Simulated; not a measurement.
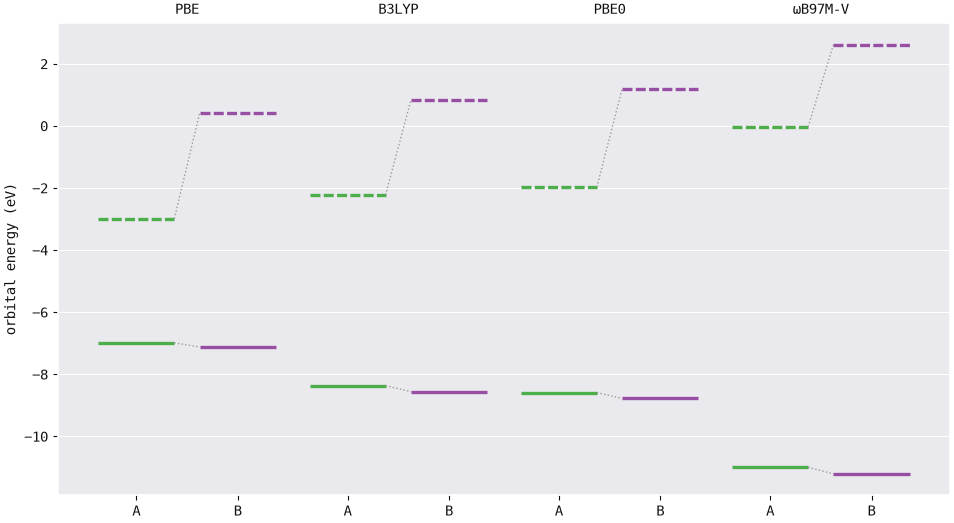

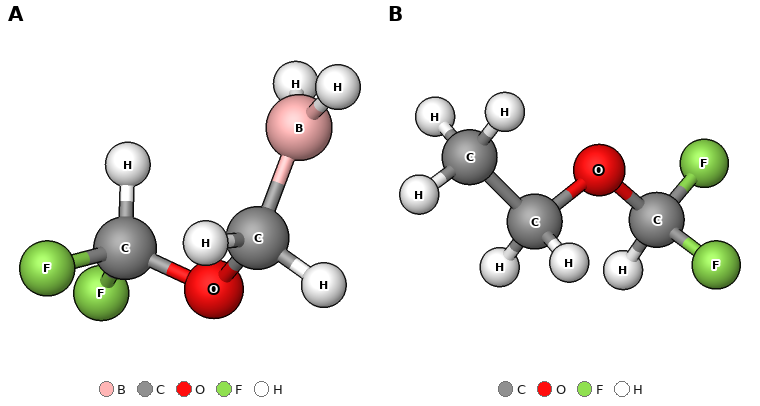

One change: A, C₂H₅BF₂O (SMILES BCOC(F)F), becomes B, C₃H₆F₂O (SMILES CCOC(F)F). BH₂ on C is replaced by CH₃. HOMO (solid) and LUMO (dashed) computed in def2-TZVPP at PBE0-D4/def2-TZVP geometries, both minima by their frequencies, gas phase. Empty levels above zero depend strongly on the basis.

Question: What does the change do to HOMO and LUMO?

Answer: PBE: the HOMO falls by 0.14 eV, the LUMO rises by 3.41 eV, and the separation goes from 4.00 to 7.54 eV. B3LYP: the HOMO falls by 0.19 eV, the LUMO rises by 3.06 eV, and the separation goes from 6.14 to 9.40 eV. PBE0: the HOMO falls by 0.19 eV, the LUMO rises by 3.17 eV, and the separation goes from 6.62 to 9.98 eV. ωB97M-V: the HOMO falls by 0.21 eV, the LUMO rises by 2.64 eV, and the separation goes from 10.97 to 13.82 eV.

Question: Do the functionals agree on the effect?

Answer: They agree on the direction for both levels; the HOMO shift lies between −0.21 and −0.14 eV and the LUMO shift between 2.64 and 3.41 eV, while the separations themselves differ by up to 7.0 eV between functionals.

Caveats: one conformer of each flexible molecule.
